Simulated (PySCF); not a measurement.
**Property calculation, with input and output: C5H6**

- system: C5H6
- method: CAM-B3LYP/ma-def2-SVP, RKS (PySCF 2.14.0)

The geometry comes from this level: GFN2-xTB.

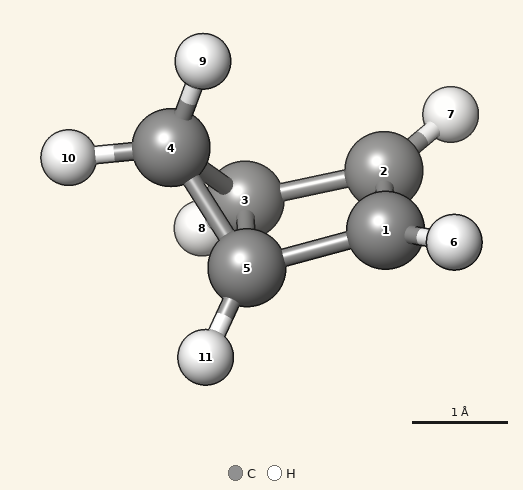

Fig. 1: The structure as given in the input (ball-and-stick view, seen at a tilt; atoms are numbered from 1 in the order of the input). Bond lengths as drawn: C–C 1.33 to 1.51 Å and C–H 1.07 to 1.08 Å.

### Input (run.py)
```python
import numpy
from pyscf import gto, scf, dft, lo

molecule = gto.M(
    atom='''
C       -0.786060       0.266670      -1.052750
C       -0.834240      -0.933340      -0.479180
C        0.483590      -0.740670       0.241240
C        0.359150       0.502140       1.082050
C        0.537500       0.620810      -0.408060
H       -1.450680       0.841250      -1.669300
H       -1.553130      -1.730000      -0.442170
H        1.262350      -1.469460       0.374090
H       -0.595760       0.750580       1.523930
H        1.211150       0.761550       1.697100
H        1.366120       1.130480      -0.866950
''',
    basis='ma-def2-svp',
    max_memory=1860,
    verbose=3,
)

mf = dft.RKS(molecule)
mf.xc = 'cam-b3lyp'
mf.grids.level = 4
mf.conv_tol = 1e-10
mf.kernel()
if not mf.converged:
    mf = mf.newton().run(mf.mo_coeff, mf.mo_occ)

energy = mf.e_tot
print('E(%s) = %.9f' % ('CAM-B3LYP', energy))
mf.analyze()
quad = mf.quad_moment()
occ = mf.mo_coeff[:, mf.mo_occ > 0]
iaos = lo.vec_lowdin(lo.iao.iao(molecule, occ), mf.get_ovlp())
c = iaos.T @ mf.get_ovlp() @ occ
pop_iao, q_iao = scf.hf.mulliken_pop(lo.iao.reference_mol(molecule), (c * mf.mo_occ[mf.mo_occ > 0]) @ c.T, numpy.eye(c.shape[0]), verbose=0)
print('IAO charges', numpy.round(q_iao, 4))
```

Hardware: 1 thread of Intel Xeon @ 2.70GHz, 189 GiB of memory available, shared host.

Run as:
```bash
OMP_NUM_THREADS=1 python run.py
```

### Log
```
converged SCF energy = -193.757307564326
E(CAM-B3LYP) = -193.757307564
**** MO energy ****
MO #1   energy= -10.2659524417206  occ= 2
MO #2   energy= -10.2657644678603  occ= 2
MO #3   energy= -10.2642740071944  occ= 2
MO #4   energy= -10.2588415568809  occ= 2
MO #5   energy= -10.2579240919133  occ= 2
MO #6   energy= -0.997670903566979 occ= 2
MO #7   energy= -0.811560520858243 occ= 2
MO #8   energy= -0.702840437119962 occ= 2
MO #9   energy= -0.665715347694148 occ= 2
MO #10  energy= -0.596977578054857 occ= 2
MO #11  energy= -0.583413609472559 occ= 2
MO #12  energy= -0.528540564237463 occ= 2
MO #13  energy= -0.509703167619489 occ= 2
MO #14  energy= -0.431483329543743 occ= 2
MO #15  energy= -0.405878300117132 occ= 2
MO #16  energy= -0.381598620854112 occ= 2
MO #17  energy= -0.372999821853711 occ= 2
MO #18  energy= -0.284872196298358 occ= 2
MO #19  energy= 0.0389675602207302 occ= 0
MO #20  energy= 0.0446031668980855 occ= 0
MO #21  energy= 0.056811248178362  occ= 0
MO #22  energy= 0.0608792095075472 occ= 0
MO #23  energy= 0.0684889212304705 occ= 0
MO #24  energy= 0.0734924918180879 occ= 0
MO #25  energy= 0.102739441942746  occ= 0
MO #26  energy= 0.114324356677717  occ= 0
MO #27  energy= 0.121585262233122  occ= 0
MO #28  energy= 0.123395277390854  occ= 0
MO #29  energy= 0.145487618679842  occ= 0
MO #30  energy= 0.146567949100767  occ= 0
MO #31  energy= 0.160315416441591  occ= 0
MO #32  energy= 0.160652519854787  occ= 0
MO #33  energy= 0.164205930671569  occ= 0
MO #34  energy= 0.18926750541091   occ= 0
MO #35  energy= 0.197047278439451  occ= 0
MO #36  energy= 0.200528016292206  occ= 0
MO #37  energy= 0.211983637618868  occ= 0
MO #38  energy= 0.212635014530417  occ= 0
MO #39  energy= 0.224124549107911  occ= 0
MO #40  energy= 0.248632421840022  occ= 0
MO #41  energy= 0.256622677930451  occ= 0
MO #42  energy= 0.261313828535597  occ= 0
MO #43  energy= 0.272303401524294  occ= 0
MO #44  energy= 0.308848286826525  occ= 0
MO #45  energy= 0.344913279388397  occ= 0
MO #46  energy= 0.353038917283664  occ= 0
MO #47  energy= 0.354187287164938  occ= 0
MO #48  energy= 0.382044807415102  occ= 0
MO #49  energy= 0.387978875874795  occ= 0
MO #50  energy= 0.409368506049147  occ= 0
MO #51  energy= 0.524132797905938  occ= 0
MO #52  energy= 0.589417916834938  occ= 0
MO #53  energy= 0.623703702305979  occ= 0
MO #54  energy= 0.642480411313176  occ= 0
MO #55  energy= 0.694610302562969  occ= 0
MO #56  energy= 0.712095268721637  occ= 0
MO #57  energy= 0.721266839665915  occ= 0
MO #58  energy= 0.741193932699888  occ= 0
MO #59  energy= 0.753504472086168  occ= 0
MO #60  energy= 0.762349271471049  occ= 0
MO #61  energy= 0.784292460977541  occ= 0
MO #62  energy= 0.787917889047245  occ= 0
MO #63  energy= 0.798301265691812  occ= 0
MO #64  energy= 0.822486458639667  occ= 0
MO #65  energy= 0.823438781208758  occ= 0
MO #66  energy= 0.837811911017609  occ= 0
MO #67  energy= 0.850611100095839  occ= 0
MO #68  energy= 0.865982771750891  occ= 0
MO #69  energy= 0.873789359507799  occ= 0
MO #70  energy= 0.883365304246178  occ= 0
MO #71  energy= 0.886289886367659  occ= 0
MO #72  energy= 0.894873960515429  occ= 0
MO #73  energy= 0.956374251670006  occ= 0
MO #74  energy= 0.988070546021279  occ= 0
MO #75  energy= 1.01191899260575   occ= 0
MO #76  energy= 1.23275925232221   occ= 0
MO #77  energy= 1.33716458744729   occ= 0
MO #78  energy= 1.4795946457542    occ= 0
MO #79  energy= 1.51926531603053   occ= 0
MO #80  energy= 1.7550670872321    occ= 0
MO #81  energy= 1.763463940301     occ= 0
MO #82  energy= 1.78579435653224   occ= 0
MO #83  energy= 1.86748062876109   occ= 0
MO #84  energy= 1.86807098014323   occ= 0
MO #85  energy= 1.95614515791347   occ= 0
MO #86  energy= 1.98479985098684   occ= 0
MO #87  energy= 2.00611597725395   occ= 0
MO #88  energy= 2.09862886311866   occ= 0
MO #89  energy= 2.14693731197546   occ= 0
MO #90  energy= 2.25928480075994   occ= 0
MO #91  energy= 2.30053836294482   occ= 0
MO #92  energy= 2.35301578162663   occ= 0
MO #93  energy= 2.4176991956343    occ= 0
MO #94  energy= 2.43979195989456   occ= 0
MO #95  energy= 2.46272853216147   occ= 0
MO #96  energy= 2.58575969418301   occ= 0
MO #97  energy= 2.64015333995767   occ= 0
MO #98  energy= 2.68149096169187   occ= 0
MO #99  energy= 2.71996834025149   occ= 0
MO #100 energy= 2.81953051507069   occ= 0
MO #101 energy= 2.96207742576845   occ= 0
MO #102 energy= 3.00469897815605   occ= 0
 ** Mulliken atomic charges  **
charge of    0C =     -0.11987
charge of    1C =     -0.11981
charge of    2C =     -0.09664
charge of    3C =     -0.17258
charge of    4C =     -0.09658
charge of    5H =      0.10167
charge of    6H =      0.10167
charge of    7H =      0.10352
charge of    8H =      0.09818
charge of    9H =      0.09706
charge of   10H =      0.10338
Dipole moment(X, Y, Z, Debye):  0.30935,  0.11589,  0.27169
Traceless quadrupole moment (Debye*A):

IAO charges [-0.1537 -0.1536 -0.1358 -0.2483 -0.1357  0.1382  0.1381  0.1403  0.1352
  0.1348  0.1402]
```

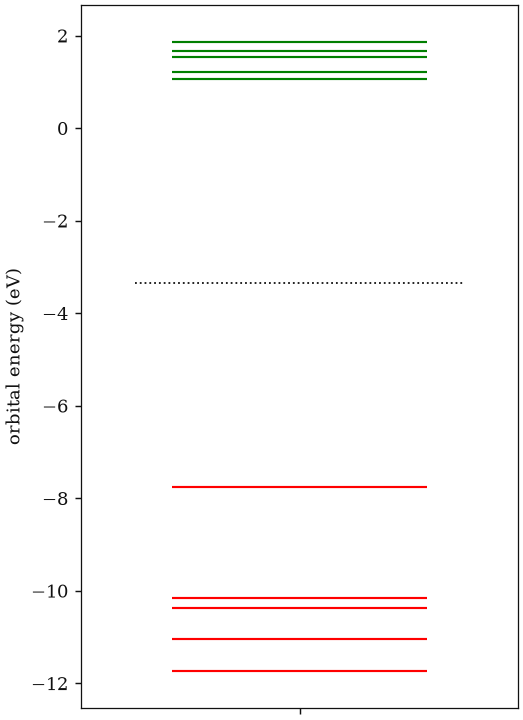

Fig. 2: Orbital energies near the frontier; the dotted line parts filled from empty levels, and levels within 0.02 eV of each other stand side by side. Highest filled −7.75 eV, lowest empty 1.06 eV, 8.81 eV apart.

### Key numbers

```csv
quantity,value
outcome,converged
total energy,−193.757308 hartree
basis functions,102
HOMO,−7.75 eV
LUMO,1.06 eV
dipole moment,0.43 D
wall time,38 s
peak memory,0.52 GiB
```
